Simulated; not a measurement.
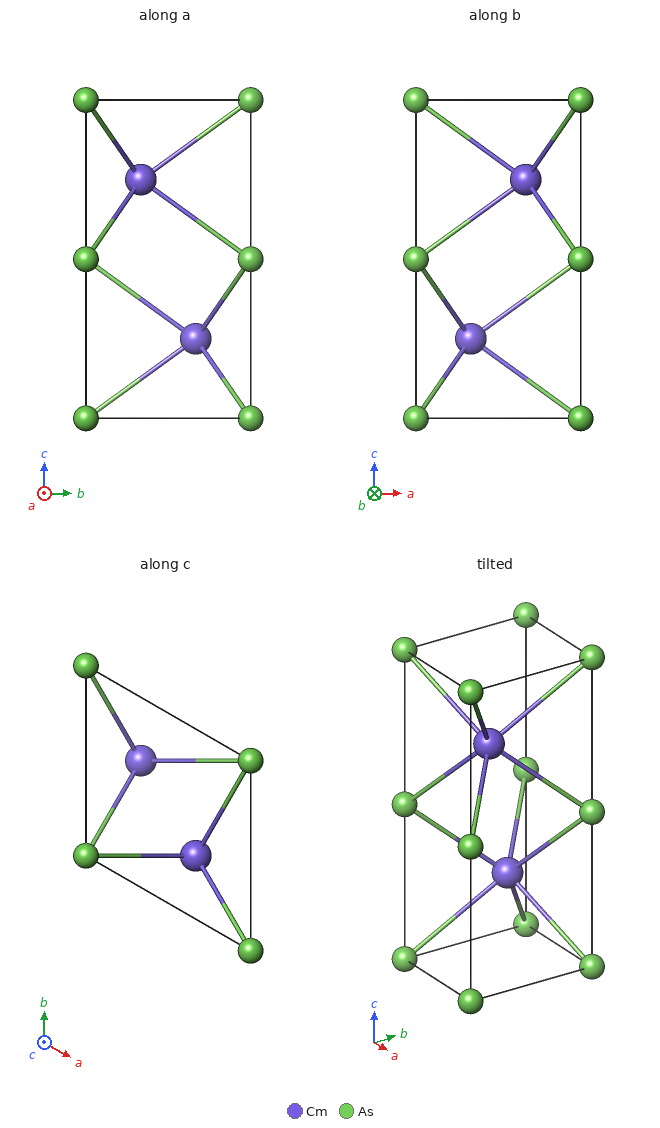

Crystal structure, ball-and-stick style, seen along the a axis, along the b axis, along the c axis and slightly off an axis. Thin lines show the conventional unit cell, with boundary atoms drawn in all their periodic places.

Lattice parameters: a = 4.3923 Å, b = 4.3923 Å, c = 7.3545 Å, α = 90.000°, β = 90.000°, γ = 120.000°.

Question: Give the atomic positions as a CIF with its space group and independent sites.

Answer:
```cif
data_structure
_symmetry_space_group_name_H-M 'P 63/m m c'
_symmetry_Int_Tables_number 194
_cell_length_a 4.3923
_cell_length_b 4.3923
_cell_length_c 7.3545
_cell_angle_alpha 90.000
_cell_angle_beta 90.000
_cell_angle_gamma 120.000
_cell_volume 122.88
loop_
_atom_site_label
_atom_site_type_symbol
_atom_site_symmetry_multiplicity
_atom_site_Wyckoff_symbol
_atom_site_fract_x
_atom_site_fract_y
_atom_site_fract_z
_atom_site_occupancy
Cm1 Cm 2 c 0.3333 0.6667 0.2500 1
As1 As 2 a 0.0000 0.0000 0.0000 1
```

The cell started as a structure type filled with these elements by a generator (whether the compound takes this form wasn't checked). It was relaxed at fixed volume with DFT PBEsol, scalar-relativistic, plane waves, PAW.

At this level of theory the cell isn't at rest (stretched, at -11 GPa), so its distances can differ from those at equilibrium, the more so the softer the solid.

A run of the PBEsol fixed-volume relaxation behind this (4 atoms in its input) took 10 s (wall time) on 4 threads of Intel Xeon Platinum 8488C (Sapphire Rapids). The command was `dft run input.yaml --threads 4 --pin off --max-ram 4096MiB --backend cpu --events-out ev --progress --plain --runs-dir out`. The host was shared with other jobs. The program was a development build.
